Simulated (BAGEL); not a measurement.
**SiPNH6O (SMILES N[SiH](O)P) at B3LYP/6-31G(d) (density fitting with qzvpp-jkfit, spherical functions)**

Aim: the energy change on altering one bond length of SiPNH6O at B3LYP/6-31G* (density fitting with qzvpp-jkfit, spherical functions), from 2 runs. 

The results are computed with BAGEL 1.2.2.

**1. The molecule**

The species is SiPNH6O (10 atoms), meant as a singlet with charge 0. SMILES: `N[SiH](O)P`. Geometry: relaxed at GFN2-xTB. This is one conformer, not always the lowest.

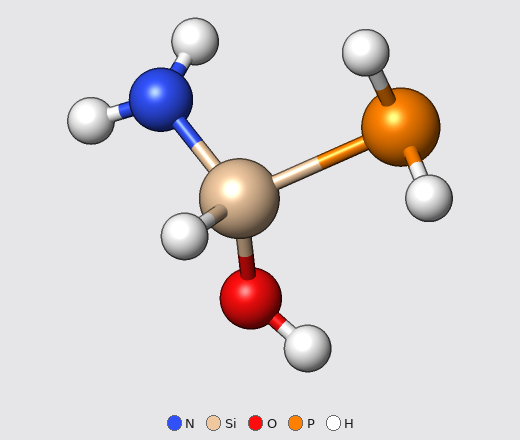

The structure, seen from a chosen angle (nitrogen blue, silicon light orange, oxygen red, phosphorus orange, hydrogen white).

**2. The energy at B3LYP/6-31G(d) (density fitting with qzvpp-jkfit, spherical functions)**

Contents of input.json:

```json
{ "bagel": [

{
  "title": "molecule",
  "basis": "6-31gs.json",
  "df_basis": "qzvpp-jkfit",
  "angstrom": true,
  "geometry": [
    { "atom": "N", "xyz": [    0.425650,    1.604060,    0.195160 ] },
    { "atom": "Si", "xyz": [    0.061890,   -0.056100,    0.440620 ] },
    { "atom": "O", "xyz": [   -1.332270,   -0.238570,    1.273300 ] },
    { "atom": "P", "xyz": [   -0.176540,   -0.973760,   -1.594960 ] },
    { "atom": "H", "xyz": [    0.078480,    2.067180,   -0.629650 ] },
    { "atom": "H", "xyz": [    0.362730,    2.221720,    0.987520 ] },
    { "atom": "H", "xyz": [    1.155130,   -0.600520,    1.247140 ] },
    { "atom": "H", "xyz": [   -1.832980,   -1.049130,    1.254000 ] },
    { "atom": "H", "xyz": [    0.138510,   -2.256130,   -1.181950 ] },
    { "atom": "H", "xyz": [    1.119390,   -0.718740,   -1.991180 ] }
  ]
},
{
  "title": "ks",
  "xc_func": "b3lyp"
},
{
  "title": "print",
  "file": "orbitals.molden",
  "orbitals": true
}

]}
```

The basis set 6-31G* is read from a file made from the Basis Set Exchange's data (not shown).

Launch:

```bash
$ BAGEL_NUM_THREADS=1 BAGEL input.json > input.out
```

Standard output:

```text
* using 1 threads per process

  ===============================================================
  ===============================================================

  *** Geometry ***

  { "atom" : "N", "xyz" : [      0.804362,      3.031234,      0.368799 ] },
  { "atom" : "Si", "xyz" : [      0.116955,     -0.106014,      0.832651 ] },
  { "atom" : "O", "xyz" : [     -2.517625,     -0.450832,      2.406188 ] },
  { "atom" : "P", "xyz" : [     -0.333612,     -1.840140,     -3.014038 ] },
  { "atom" : "H", "xyz" : [      0.148306,      3.906404,     -1.189866 ] },
  { "atom" : "H", "xyz" : [      0.685460,      4.198442,      1.866142 ] },
  { "atom" : "H", "xyz" : [      2.182879,     -1.134818,      2.356753 ] },
  { "atom" : "H", "xyz" : [     -3.463830,     -1.982568,      2.369717 ] },
  { "atom" : "H", "xyz" : [      0.261746,     -4.263468,     -2.233562 ] },
  { "atom" : "H", "xyz" : [      2.115341,     -1.358222,     -3.762785 ] },

  Number of auxiliary basis functions:      518

  Since a DF basis is specified, we compute 2- and 3-index integrals:
    o Being stored without compression. Storage requirement is 0.024 GB

  Number of basis functions:       76
  Number of electrons      :       50

    * METHOD: MOLECULE                             0.24

  *** Kohn-Sham DFT ***

    * Removing 18691 points whose weight is below 1.00e-10
    * Grid points: 130369

  === Nuclear Repulsion ===
   230.2189672742

       - DIIS with orbital gradients will be used.

  === KS iteration (b3lyp / 6-31gs.json) ===
      0       -729.35212724          0.14553449           0.37
      1       -721.76635587          0.17125858           0.35
      2       -672.00684654          0.20899763           0.35
      3       -740.75696808          0.15802253           0.35
      4       -752.91991574          0.11163331           0.35
      5       -761.96136722          0.04916323           0.35
      6       -761.67656147          0.05393167           0.35
      7       -764.36903388          0.01595484           0.35
      8       -764.41474761          0.00900789           0.35
      9       -764.47325261          0.00344063           0.35
     10       -764.47914023          0.00179668           0.35
     11       -764.48089064          0.00051611           0.35
     12       -764.48100451          0.00010205           0.35
     13       -764.48101053          0.00002297           0.35
     14       -764.48101076          0.00000491           0.35
     15       -764.48101078          0.00000224           0.35
     16       -764.48101078          0.00000028           0.35
     17       -764.48101078          0.00000015           0.35
     18       -764.48101078          0.00000006           0.36
     19       -764.48101078          0.00000001           0.35
    * SCF iteration converged.

    * Permanent dipole moment:
           (    0.107896,     0.099693,    -0.160114) a.u.

    * METHOD: KS                                   7.68

    * METHOD: PRINT                                0.01

  ===============================================================
```

It took 8.1 s on 1 thread of Arm Neoverse V2, shared host; peak memory 0.49 GiB.

**3. The distorted shape at the same level**

Contents of calc.json:

```json
{ "bagel" : [

{
  "title" : "molecule",
  "basis" : "6-31gs.json",
  "df_basis" : "qzvpp-jkfit",
  "angstrom" : true,
  "geometry" : [
    { "atom" : "N", "xyz" : [       0.435087,       1.511424,       0.076322 ] },
    { "atom" : "Si", "xyz" : [       0.071327,      -0.148736,       0.321782 ] },
    { "atom" : "O", "xyz" : [      -1.322833,      -0.331206,       1.154462 ] },
    { "atom" : "P", "xyz" : [      -0.167103,      -1.066396,      -1.713798 ] },
    { "atom" : "H", "xyz" : [       0.087917,       1.974544,      -0.748488 ] },
    { "atom" : "H", "xyz" : [       0.362730,       2.221720,       0.987520 ] },
    { "atom" : "H", "xyz" : [       1.164567,      -0.693156,       1.128302 ] },
    { "atom" : "H", "xyz" : [      -1.823543,      -1.141766,       1.135162 ] },
    { "atom" : "H", "xyz" : [       0.147947,      -2.348766,      -1.300788 ] },
    { "atom" : "H", "xyz" : [       1.128827,      -0.811376,      -2.110018 ] }
  ]
},

{ "title" : "ks", "xc_func" : "b3lyp" },

{ "title" : "print", "file" : "orbitals.molden", "orbitals" : true }

]}
```

The basis set 6-31G* is read from a file made from the Basis Set Exchange's data (not shown).

Launch:

```bash
$ BAGEL_NUM_THREADS=1 BAGEL calc.json > calc.out
```

Standard output:

```text
* using 1 threads per process

  ===============================================================
  ===============================================================

  *** Geometry ***

  { "atom" : "N", "xyz" : [      0.822195,      2.856177,      0.144228 ] },
  { "atom" : "Si", "xyz" : [      0.134788,     -0.281070,      0.608080 ] },
  { "atom" : "O", "xyz" : [     -2.499792,     -0.625889,      2.181617 ] },
  { "atom" : "P", "xyz" : [     -0.315779,     -2.015196,     -3.238609 ] },
  { "atom" : "H", "xyz" : [      0.166139,      3.731347,     -1.414437 ] },
  { "atom" : "H", "xyz" : [      0.685460,      4.198442,      1.866142 ] },
  { "atom" : "H", "xyz" : [      2.200713,     -1.309875,      2.132182 ] },
  { "atom" : "H", "xyz" : [     -3.445997,     -2.157625,      2.145145 ] },
  { "atom" : "H", "xyz" : [      0.279579,     -4.438524,     -2.458133 ] },
  { "atom" : "H", "xyz" : [      2.133174,     -1.533278,     -3.987356 ] },

  Number of auxiliary basis functions:      518

  Since a DF basis is specified, we compute 2- and 3-index integrals:
    o Being stored without compression. Storage requirement is 0.024 GB

  Number of basis functions:       76
  Number of electrons      :       50

    * METHOD: MOLECULE                             0.24

  *** Kohn-Sham DFT ***

    * Removing 18493 points whose weight is below 1.00e-10
    * Grid points: 130567

  === Nuclear Repulsion ===
   229.4601139666

       - DIIS with orbital gradients will be used.

  === KS iteration (b3lyp / 6-31gs.json) ===
      0       -729.54372432          0.14387703           0.37
      1       -722.58335491          0.16106620           0.35
      2       -671.85591655          0.20937111           0.36
      3       -745.30277023          0.14681143           0.35
      4       -754.15940435          0.10422279           0.36
      5       -761.94240475          0.04727232           0.36
      6       -761.43689099          0.05426499           0.35
      7       -764.34816445          0.01666740           0.36
      8       -764.41981609          0.00767242           0.36
      9       -764.46163988          0.00361378           0.36
     10       -764.46625611          0.00187857           0.36
     11       -764.46856009          0.00037815           0.36
     12       -764.46861909          0.00015846           0.36
     13       -764.46863484          0.00003649           0.35
     14       -764.46863539          0.00000949           0.35
     15       -764.46863541          0.00000694           0.35
     16       -764.46863543          0.00000224           0.35
     17       -764.46863543          0.00000074           0.35
     18       -764.46863543          0.00000021           0.36
     19       -764.46863543          0.00000009           0.36
     20       -764.46863543          0.00000002           0.36
     21       -764.46863543          0.00000001           0.35
    * SCF iteration converged.

    * Permanent dipole moment:
           (    0.110991,     0.090877,    -0.172924) a.u.

    * METHOD: KS                                   8.43

    * METHOD: PRINT                                0.01

  ===============================================================
```

It took 9 s on 1 thread of Arm Neoverse V2, shared host; peak memory 0.49 GiB.

**4. Outcome**

At B3LYP/6-31G* (density fitting with qzvpp-jkfit, spherical functions):

| quantity | value |
| --- | --- |
| first shape: total energy | -764.48101 Eh |
| first shape: dipole moment | 0.55 D |
| first shape: HOMO energy | -6.94 eV |
| first shape: LUMO energy | 0.56 eV |
| first shape: HOMO–LUMO gap | 7.50 eV |
| distorted shape: total energy | -764.46864 Eh |
| distorted shape: dipole moment | 0.57 D |
| distorted shape: HOMO energy | -6.94 eV |
| distorted shape: LUMO energy | 0.43 eV |
| distorted shape: HOMO–LUMO gap | 7.37 eV |
| energy change with the N1–H6 bond stretched from 1.007 to 1.158 Å | 0.337 eV |

With the N1–H6 bond stretched from 1.007 to 1.158 Å the energy rises by 0.34 eV (7.8 kcal/mol). The first shape isn't relaxed at this level, so the change isn't measured from a minimum.
